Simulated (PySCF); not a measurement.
C2H9NSi2 (SMILES N[SiH2]/C=C/[SiH3])

Input file:

```
{"job": {"kind": "nmr", "xc": "PBE0", "basis": "pcSseg-1", "pop": false}, "charge": 0, "multiplicity": 1}
N     -2.054100    -0.262200    -0.858600
Si    -1.927400    -0.427400     0.858800
C     -0.069300    -0.344400     1.153600
C      0.924000    -0.575400     0.259900
Si     2.845100    -0.304000     0.248900
H     -3.030000    -0.507100    -1.104400
H     -2.024100     0.743900    -1.170200
H     -2.467900    -1.749800     1.118900
H     -2.731800     0.550200     1.678000
H      0.147400    -0.131100     2.176100
H      0.464500    -0.649200    -0.725600
H      2.906300     0.773000    -0.770800
H      3.422600    -1.629200    -0.249400
H      3.114800    -0.083700     1.641900
```

Run with:

```sh
OMP_NUM_THREADS=1 python probes_run.py task.json out
```

Geometry: GFN2-xTB, MD frame at 250 fs, 300 K.

The calculation used PBE0/pcSseg-1, SCF density, gas phase, non-relativistic in PySCF.

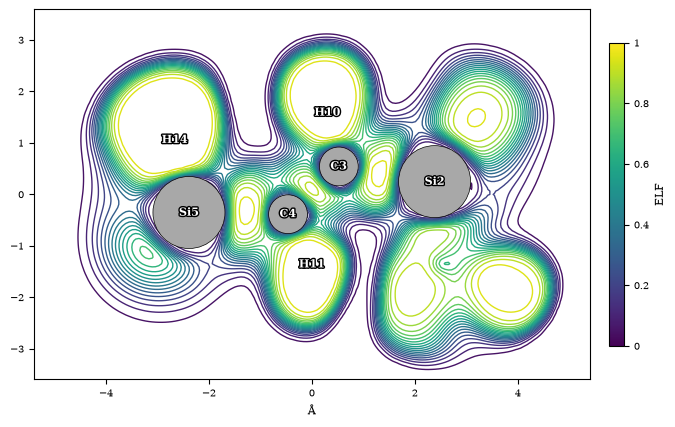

Figure 1. ELF on the plane of atoms Si2, C3 and H10. Grey discs cover the atomic cores.

Interpret the plot.

Answer.
- Atoms in the plane: Si, C and H.
- C–C (1.36 Å): the ELF peaks at about 0.90 between the atoms, as expected for localised, covalent bonding.
- C–Si (1.88 Å): the ELF peaks at about 0.95 between the atoms, as expected for localised, covalent bonding.
- C–Si (1.94 Å): the ELF peaks at about 0.95 between the atoms, as expected for a covalent bond.
- C–H (1.07 Å): the ELF climbs to about 1 towards the hydrogen, as it does in any bond to H: an ordinary covalent bond to hydrogen.
- Si–H (1.44 Å): the ELF climbs to about 1 towards the hydrogen.
- The ELF also peaks beside N1, away from the bonds: lone-pair regions.

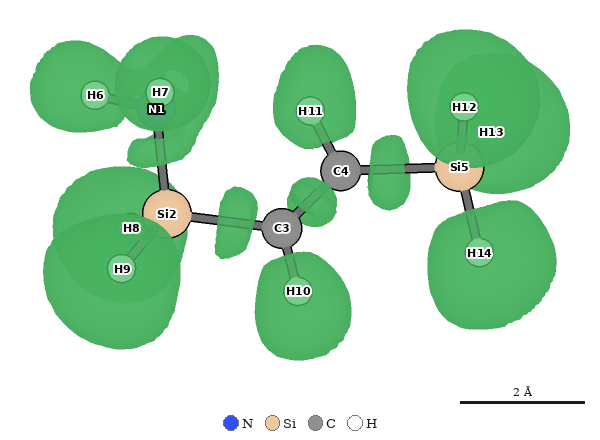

Figure 2. Isosurface of the ELF at 0.8 (green), seen across its widest extent. Core shells and regions of very low density are left out.

What do the ELF domains correspond to?

Answer. The ELF exceeds this value in one region between bonded C–C atoms (shared pairs), two regions between bonded C–Si atoms (shared pairs), seven regions around hydrogen nuclei and one joined region spread over several atoms (H, N), in which their bonds and any lone pairs are merged. Profiles from the grid: Si–N (1.73 Å): the ELF peaks at about 0.90 between the atoms: a polar covalent bond.

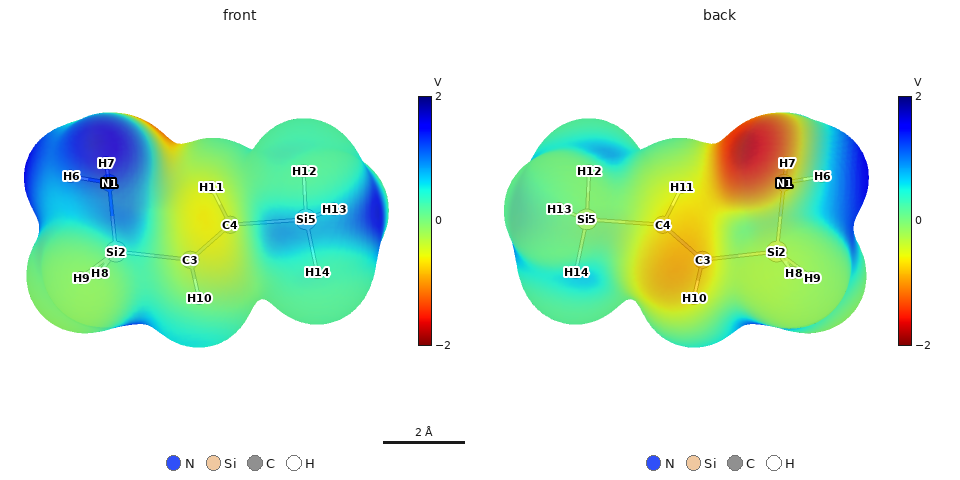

Figure 3. The molecular electrostatic potential painted on the density surface at 0.002 e/bohr³, seen from the front and from behind; the colour scale runs from red (negative) to blue (positive).

Describe the electrostatic potential map.

Answer. The most negative region (about −1.6 V) lies over N1, the most positive (about +1.6 V) over Si5, H6 and H7. N1 is a likely acceptor of a hydrogen bond.

What dipole moment does the calculation give?

Answer. Its dipole moment is 1.47 D.

Timing: the PBE0/pcSseg-1 NMR shielding run behind this (14 atoms in its input) took 17 s (wall time) on one thread of Arm Neoverse V1, with a peak memory of 0.7 GiB. The host was shared with other jobs.
